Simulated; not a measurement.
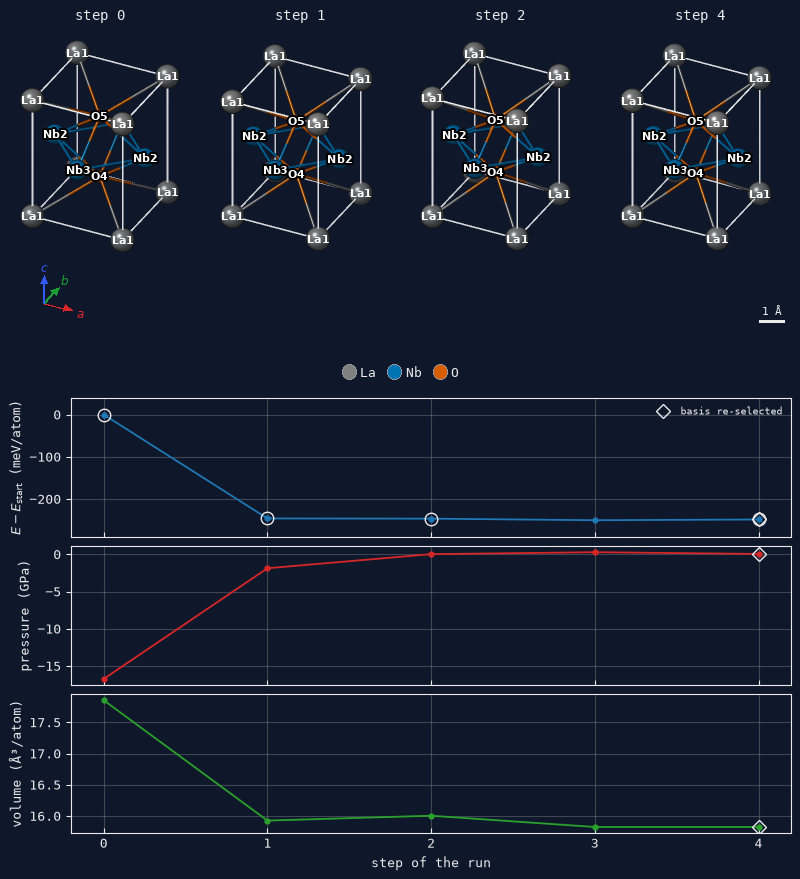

Frames of a relaxation of crystalline LaNb2O2 (a generated structure, set up in P4/mmm) (coarse preliminary run), marked on the history of the run. Style: ball-and-stick. Shown: the cell of the calculation, from a free direction.

Computed with an electronic-structure code, DFT PBE, scalar-relativistic, plane waves, PAW.

Input
```yaml
crystal:
  lattice:
    - [4.03738812, 0.0, 0.0]
    - [0.0, 4.03738812, 0.0]
    - [0.0, 0.0, 5.47659811]
  atoms:
    - { symbol: La, position: [0.0, 0.0, 0.0] }
    - { symbol: Nb, position: [0.0, 0.5, 0.5] }
    - { symbol: Nb, position: [0.5, 0.0, 0.5] }
    - { symbol: O, position: [0.5, 0.5, 0.23999999] }
    - { symbol: O, position: [0.5, 0.5, 0.76000001] }
basis:
  ecutwfc: 420
kpoints:
  mp_grid: { grid: [4, 4, 4] }
hamiltonian:
  xc: pbe
scf:
  occupations: { method: gaussian, width: 0.1 }
  lower_state_search: "off"
output:
  forces: true
  stress: true
  eigenvalues: true
relax:
  adjacent_minimum: "off"
  f_tol: 0.04
  max_steps: 70
  cell: { stress_tol: 0.4 }
```

Launched with:
```bash
dft run input.yaml --threads 1 --pin off --max-ram 2560MiB --backend cpu --events-out ev --progress --plain --runs-dir out
```

Q: What happens along the run?

A: After 3 accepted moves (4 points after the start) the energy has fallen by 248 meV per atom. The largest force component goes from 2.4 to 0.038 eV/Å. Pressure: −16.73 GPa at the start and 0.06 GPa at the end. At 1 point the geometry stayed and the basis and grid were re-selected for the new cell (energy shift of 1.7 meV per atom at most each time). The largest moves relative to the cell, 0.19 Å, are those of O4 and O5. O4 goes along +c. La and Nb stay in place. The drawn cell changes as follows: a = b 4.037 → 3.804 Å (−5.8 %), c 5.477 → 5.467 Å (−0.2 %); the volume changes by −11.4 %. Among the contacts that change: Nb2–O4 2.470 → 2.266 Å, Nb2–Nb3 2.855 → 2.690 Å, La1–Nb2 3.402 → 3.330 Å, La1–O4 3.143 → 3.081 Å. The space group stays P4/mmm (No. 123). The run took 37 s on 1 thread of Intel(R) Xeon(R) Processor @ 2.50GHz (Skylake/Cascade Lake), with other jobs on the host, peak memory 0.42 GiB. Energy changes below include the shifts from bases selected anew. From step 0 to 1: O atoms move most (0.16 Å), volume −10.8 %, energy −246 meV per atom. From step 1 to 2: O atoms move most (0.05 Å), volume +0.5 %, energy −0.5 meV per atom. From step 2 to 4: O atoms move most (0.02 Å), volume −1.1 %, energy −2.0 meV per atom.

Limits of the set-up: the k-point mesh may be coarse for a cell with partly filled bands.
